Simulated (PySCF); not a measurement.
**EPR calculation of C$_{2}$H$_{11}$O$_{2}$Si$_{2}$**

C$_{2}$H$_{11}$O$_{2}$Si$_{2}$, multiplicity 2, computed with UKS B3LYP, IGLO-III on C O Si, pcH-1 on H, non-relativistic, mean-field spin-orbit, GIAO (PySCF 2.14.0).

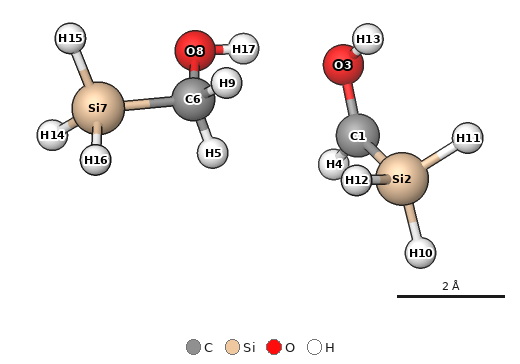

**Figure 1.** The structure as given in the input (ball-and-stick view, seen at a tilt; atoms are numbered from 1 in the order of the input). Sticks are drawn by distance; a stretched bond gets none, so the picture shows separate pieces.

The input
```
{"job": {"kind": "epr"}, "charge": 0, "multiplicity": 2}
C      1.898739    -0.891940     0.754187
Si     0.951168    -2.303546     1.493919
O      1.889753     0.381232     1.237940
H      2.432043    -0.947052    -0.200121
H     -0.337410    -0.061815    -1.034356
C     -0.726312     0.906752    -0.652922
Si    -2.049909     1.522317    -1.859402
O      0.266300     1.889539    -0.541101
H     -1.218767     0.670156     0.315772
H      1.419822    -3.563669     0.850474
H      1.193839    -2.342790     2.973380
H     -0.531925    -2.168911     1.308667
H      1.482616     0.413053     2.112630
H     -1.453003     1.762880    -3.206897
H     -2.662908     2.791220    -1.364595
H     -3.121558     0.482966    -1.982373
H      0.962966     1.543753     0.035670
```

The first line tells a small driver script what to run in PySCF; the rest is the geometry in Å.

Launch command:
```bash
OMP_NUM_THREADS=1 python <driver script> task.json out
```

The program's output
```
UKS, coarse grid
  cycle   1  E = -812.21740930  |g| = 6.10e-01
  cycle   2  E = -811.98508940  |g| = 9.99e-01
  cycle   3  E = -812.34225665  |g| = 8.59e-02
  cycle   4  E = -812.34478086  |g| = 3.30e-02
  cycle   5  E = -812.34523053  |g| = 1.36e-02
  cycle   6  E = -812.34530655  |g| = 3.85e-03
  cycle   7  E = -812.34531126  |g| = 1.70e-03
  cycle   8  E = -812.34531257  |g| = 4.17e-04
UKS, final grid
  cycle   1  E = -812.34530749  |g| = 4.11e-04
  cycle   2  E = -812.34530744  |g| = 5.82e-04
  cycle   3  E = -812.34530756  |g| = 7.77e-05
  cycle   4  E = -812.34530757  |g| = 2.60e-05
E = -812.34530757 Eh   <S^2> = 0.7539 (exact 0.7500)
g shifts (ppm)      1          2          3
  rmc          -175       -175       -175
  gc              2         52         43
  oz_so         -51       1149       2160
  total        -224       1026       2029
hyperfine (MHz)  atom isotope    a_iso     a_fc   dipolar eigenvalues
    0   13C      74.34      74.41    -70.31    -68.54    138.84
    1  29Si      42.24      42.30     -2.23     -1.19      3.41
    2   17O     -17.97     -18.07    -59.93     29.27     30.67
    3    1H     -55.65     -55.68    -32.79     -0.93     33.73
    4    1H       1.58       1.58     -3.55     -2.21      5.76
    5   13C       1.15       1.15     -0.95     -0.68      1.63
    6  29Si      -2.28      -2.28     -0.64      0.31      0.32
    7   17O       0.07       0.07     -1.32      0.59      0.72
    8    1H      -0.13      -0.13     -1.77     -1.60      3.36
    9    1H      -0.51      -0.51     -3.65     -2.56      6.21
   10    1H      37.13      37.13     -3.15     -2.42      5.57
   11    1H      81.78      81.78     -3.11     -1.84      4.95
   12    1H     -10.10     -10.13    -12.50     -8.28     20.78
   13    1H      -0.09      -0.09     -0.41     -0.39      0.81
   14    1H       0.60       0.60     -0.37     -0.33      0.70
   15    1H       0.05       0.05     -0.43     -0.38      0.81
   16    1H      -1.00      -0.99     -5.21     -3.33      8.54
```

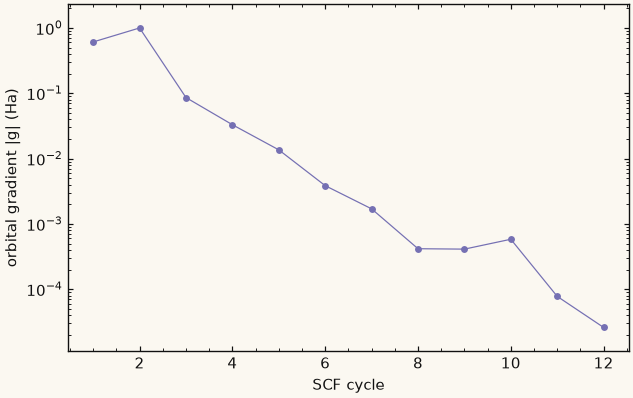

**Figure 2.** Convergence of the self-consistent field: orbital gradient |g| against the SCF cycle. All cycles printed in the log are drawn one after another.

Summary

```csv
quantity,value
outcome,converged
total energy,−812.345308 hartree
⟨S²⟩,0.754
isotropic g,2.0033
hardware,"1 CPU thread, shared host"
wall time,2.2 min
peak memory,1.4 GiB
```

Hardware: one thread of Arm Neoverse V1. The machine was shared with other jobs.
